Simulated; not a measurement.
Run report: CH3AlO, geometry relaxation

- system: CH3AlO, SMILES [CH3][Al]=[O]
- method: HF/STO-3G, RHF

The geometry comes from this level: PBE0-D4/def2-TZVP. Figures and captions count atoms from 1; the log counts them from 0 in places.

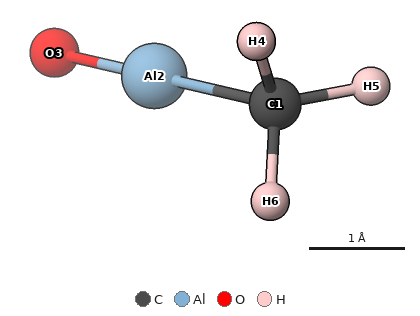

The input geometry (ball-and-stick view, seen at a tilt; atoms are numbered from 1 in the order of the input). Sticks mark near contacts. Bond lengths as drawn: Al–C 1.93 Å, Al–O 1.60 Å and C–H 1.09 Å.

## The input
```yaml
crystal:
  periodic: [false, false, false]
  atoms:
    - {symbol: C, position_ang: [-0.412500, 0.498200, -0.315400]}
    - {symbol: Al, position_ang: [0.696700, -0.841400, 0.532500]}
    - {symbol: O, position_ang: [1.611700, -1.946300, 1.232100]}
    - {symbol: H, position_ang: [0.065200, 1.479100, -0.263900]}
    - {symbol: H, position_ang: [-1.383600, 0.560900, 0.180800]}
    - {symbol: H, position_ang: [-0.577400, 0.249400, -1.366100]}
basis:
  gaussian:
    orbitals: STO-3G
hamiltonian:
  xc: hf
relax:
  f_tol: 0.002
output: {orbitals: {seedname: orbitals}}
```

Machine: 1 thread of Intel Xeon (Granite Rapids), 32 GiB of memory available, shared host.

Launched with:
```bash
dft run input.yaml --threads 1 --pin off --max-ram 3480MiB --events-out events.jsonl --progress --plain --runs-dir runs
```

## Log
```
The last accepted step is kept in runs//last_step.txt (removed where the run ends without a failure and the disk answers)
Functional definition: HF
  name "HF"
  exchange = exact_x
  correlation = 0
297 factors; integrals over basis functions are off by at most 9.4e-6 eV
mean field evaluation 1: about -9569.1908 eV, gradient 3.9e1 eV
mean field evaluation 2: about -9569.2205 eV, gradient 3.9e1 eV
mean field evaluation 4: about -9576.6120 eV, gradient 5.2e0 eV
mean field evaluation 8: about -9576.7423 eV, gradient 5.9e-2 eV
mean field -9576.73948069 eV, -351.9386845683 hartree, gradient 2.1e-5 eV, S^2 0.000000; 0 other end points of the search recorded, 0 dependent functions left out
the calculation of the forces begins
reference -9576.73948069 eV, -351.9386845683 hartree; 15, 15 occupied and 7, 7 virtual orbitals, 297 factors
relax step   1: F+E_penalty+E_count = -9576.73948069 eV  Δ(F+E_penalty+E_count) = +0.000e0 eV  max|allowed force component| = 1.542e0 eV/Å  Δτ_max = 0.0000 Å  (32 SCF iters, accepted)
these checks for a lower state are left out or cut short: starts, cluster_reference, orbital_swaps, neighbouring_geometries, increment
297 factors; integrals over basis functions are off by at most 9.4e-6 eV
mean field evaluation 16: about -9576.8085 eV, gradient 8.2e-5 eV
mean field -9576.80845813 eV, -351.9412194424 hartree, gradient 9.3e-6 eV, S^2 0.000000; 0 other end points of the search recorded, 0 dependent functions left out
the calculation of the forces begins
reference -9576.80845813 eV, -351.9412194424 hartree; 15, 15 occupied and 7, 7 virtual orbitals, 297 factors
relax step   2: F+E_penalty+E_count = -9576.80845813 eV  Δ(F+E_penalty+E_count) = -6.898e-2 eV  max|allowed force component| = 7.521e-1 eV/Å  Δτ_max = 0.0314 Å  (25 SCF iters, accepted)
these checks for a lower state are left out or cut short: starts, cluster_reference, orbital_swaps, neighbouring_geometries, increment
297 factors; integrals over basis functions are off by at most 9.7e-6 eV
mean field -9576.82042307 eV, -351.9416591457 hartree, gradient 9.1e-6 eV, S^2 0.000000; 0 other end points of the search recorded, 0 dependent functions left out
the calculation of the forces begins
reference -9576.82042307 eV, -351.9416591457 hartree; 15, 15 occupied and 7, 7 virtual orbitals, 297 factors
relax step   3: F+E_penalty+E_count = -9576.82042307 eV  Δ(F+E_penalty+E_count) = -1.196e-2 eV  max|allowed force component| = 1.062e-1 eV/Å  Δτ_max = 0.0279 Å  (25 SCF iters, accepted)
these checks for a lower state are left out or cut short: starts, cluster_reference, orbital_swaps, neighbouring_geometries, increment
297 factors; integrals over basis functions are off by at most 9.6e-6 eV
mean field evaluation 32: about -9576.8207 eV, gradient 9.0e-6 eV
mean field -9576.82071638 eV, -351.9416699248 hartree, gradient 9.0e-6 eV, S^2 0.000000; 0 other end points of the search recorded, 0 dependent functions left out
the calculation of the forces begins
reference -9576.82071638 eV, -351.9416699248 hartree; 15, 15 occupied and 7, 7 virtual orbitals, 297 factors
relax step   4: F+E_penalty+E_count = -9576.82071638 eV  Δ(F+E_penalty+E_count) = -2.933e-4 eV  max|allowed force component| = 2.067e-3 eV/Å  Δτ_max = 0.0045 Å  (27 SCF iters, accepted)
these checks for a lower state are left out or cut short: starts, cluster_reference, orbital_swaps, neighbouring_geometries, increment
297 factors; integrals over basis functions are off by at most 9.6e-6 eV
mean field -9576.82071712 eV, -351.9416699519 hartree, gradient 9.0e-6 eV, S^2 0.000000; 0 other end points of the search recorded, 0 dependent functions left out
the calculation of the forces begins
reference -9576.82071712 eV, -351.9416699519 hartree; 15, 15 occupied and 7, 7 virtual orbitals, 297 factors
relax step   5: F+E_penalty+E_count = -9576.82071712 eV  Δ(F+E_penalty+E_count) = -7.354e-7 eV  max|allowed force component| = 5.015e-4 eV/Å  Δτ_max = 0.0002 Å  (26 SCF iters, accepted)
```

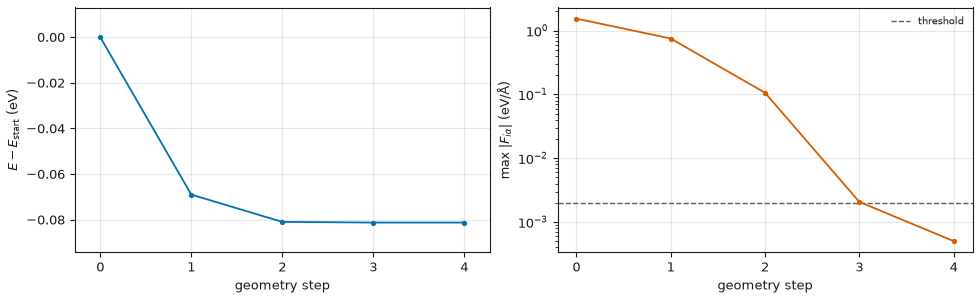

Progress of the relaxation, step by step (the first geometry is step 0 here and step 1 in the log).

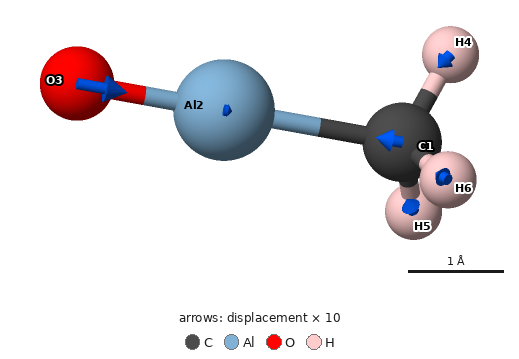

The starting structure with the displacements as blue arrows, magnified 10 times (ball-and-stick view, seen at a tilt). The two geometries are laid on each other by the best rigid fit. Over 4 geometry steps the energy falls by 0.081 eV. The largest force component goes from 1.5 to 0.0005 eV/Å. O3 moves most after the best rigid fit: 0.055 Å. By element the largest moves are O 0.055 Å, C 0.029 Å, H 0.020 Å, Al 0.009 Å. Among the contacts that change: Al2–O3 1.596 → 1.550 Å, C1–Al2 1.935 → 1.897 Å, C1–H4 1.092 → 1.083 Å. (Atoms are counted from 1 in the order of the input.)

```
297 factors; integrals over basis functions are off by at most 9.6e-6 eV
mean field -9576.82071712 eV, -351.9416699519 hartree, gradient 9.0e-6 eV, S^2 0.000000; 1 other end points of the search recorded, 0 dependent functions left out
the calculation of the forces begins
reference -9576.82071712 eV, -351.9416699519 hartree; 15, 15 occupied and 7, 7 virtual orbitals, 297 factors
Total energy: -9576.82071712 eV, -351.9416699519 hartree
Atom 0 at    -0.395973     0.478188    -0.302714 Å, force     0.000021    -0.000048    -0.000009 eV/Å
Atom 1 at     0.691530    -0.835133     0.528595 Å, force     0.000461    -0.000502     0.000410 eV/Å
Atom 2 at     1.580138    -1.908198     1.207927 Å, force    -0.000292     0.000321    -0.000256 eV/Å
Atom 3 at     0.060543     1.459296    -0.262361 Å, force    -0.000127     0.000013    -0.000068 eV/Å
Atom 4 at    -1.364604     0.556093     0.175084 Å, force     0.000004     0.000095    -0.000108 eV/Å
Atom 5 at    -0.571535     0.249655    -1.346532 Å, force    -0.000066     0.000120     0.000031 eV/Å
Dipole moment:    -0.360317     0.435099    -0.275472 e Å
```

## Trajectory as extended XYZ (Å, eV, eV/Å), 5 frames, from step=1 to step=5
```
6
Properties=species:S:1:pos:R:3:forces:R:3 step=1 energy=-9576.73948
C    -0.4125    0.4982   -0.3154    0.4526  -0.5514   0.3497
Al    0.6967   -0.8414    0.5325    0.8142  -0.9829   0.6227
O     1.6117   -1.9463    1.2321   -1.2771   1.5420  -0.9765
H     0.0652    1.4791   -0.2639   -0.3140  -0.3276  -0.0981
H    -1.3836    0.5609    0.1808    0.3462   0.0889  -0.3009
H    -0.5774    0.2494   -1.3661   -0.0220   0.2309   0.4032
6
Properties=species:S:1:pos:R:3:forces:R:3 step=2 energy=-9576.80846
C    -0.3985    0.4812   -0.3046    0.0474  -0.0576   0.0364
Al    0.6933   -0.8373    0.5299    0.5178  -0.6252   0.3960
O     1.5937   -1.9246    1.2183   -0.6229   0.7521  -0.4763
H     0.0556    1.4638   -0.2658    0.0230  -0.0191   0.0158
H    -1.3682    0.5615    0.1712    0.0152  -0.0243   0.0182
H    -0.5759    0.2553   -1.3490    0.0195  -0.0260   0.0098
6
Properties=species:S:1:pos:R:3:forces:R:3 step=3 energy=-9576.82042
C    -0.3958    0.4780   -0.3026   -0.0043   0.0054  -0.0035
Al    0.6906   -0.8341    0.5279   -0.0600   0.0726  -0.0458
O     1.5777   -1.9053    1.2061    0.0879  -0.1062   0.0672
H     0.0621    1.4585   -0.2614   -0.0151   0.0020  -0.0082
H    -1.3640    0.5547    0.1763   -0.0001   0.0115  -0.0128
H    -0.5704    0.2480   -1.3463   -0.0084   0.0148   0.0032
6
Properties=species:S:1:pos:R:3:forces:R:3 step=4 energy=-9576.82072
C    -0.3960    0.4782   -0.3027    0.0017  -0.0020   0.0012
Al    0.6916   -0.8353    0.5287   -0.0017   0.0021  -0.0012
O     1.5803   -1.9083    1.2080   -0.0011   0.0013  -0.0009
H     0.0604    1.4593   -0.2624    0.0015   0.0007   0.0006
H    -1.3646    0.5562    0.1750   -0.0008  -0.0008   0.0014
H    -0.5716    0.2498   -1.3465    0.0005  -0.0013  -0.0011
6
Properties=species:S:1:pos:R:3:forces:R:3 step=5 energy=-9576.82072
C    -0.3960    0.4782   -0.3027    0.0000   0.0000   0.0000
Al    0.6915   -0.8351    0.5286    0.0005  -0.0005   0.0004
O     1.5801   -1.9082    1.2079   -0.0003   0.0003  -0.0003
H     0.0605    1.4593   -0.2624   -0.0001   0.0000  -0.0001
H    -1.3646    0.5561    0.1751    0.0000   0.0001  -0.0001
H    -0.5715    0.2497   -1.3465   -0.0001   0.0001   0.0000
```

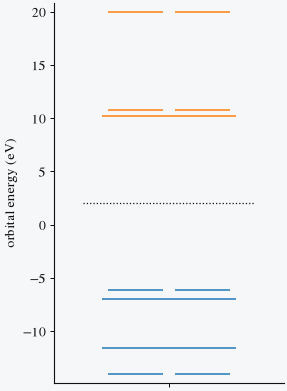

Orbital energies near the frontier; the dotted line parts filled from empty levels, and levels within 0.02 eV of each other stand side by side. Highest filled −6.13 eV, lowest empty 10.19 eV, 16.32 eV apart.

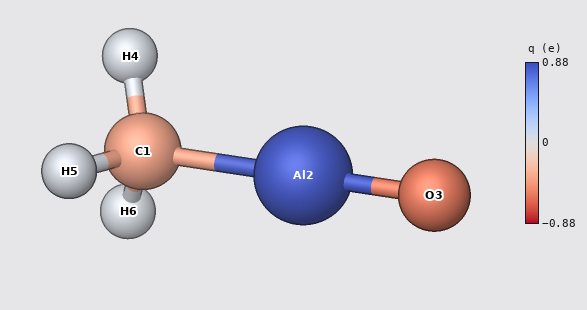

Mulliken charges, as the colour of each atom (ball-and-stick view, seen at a tilt; atoms are numbered from 1 in the order of the input). By element: C −0.42, Al +0.84, O −0.55 and H +0.04 e.

## Summary

| quantity | value |
| --- | --- |
| outcome | converged |
| total energy | −351.941670 hartree |
| basis functions | 22 |
| largest force | 0.001 eV/Å |
| SCF solution under orbital rotations | stable |
| HOMO | −6.13 eV |
| LUMO | 10.19 eV |
| dipole moment | 3.02 D |
| wall time | 1.4 s |
| peak memory | 0.12 GiB |
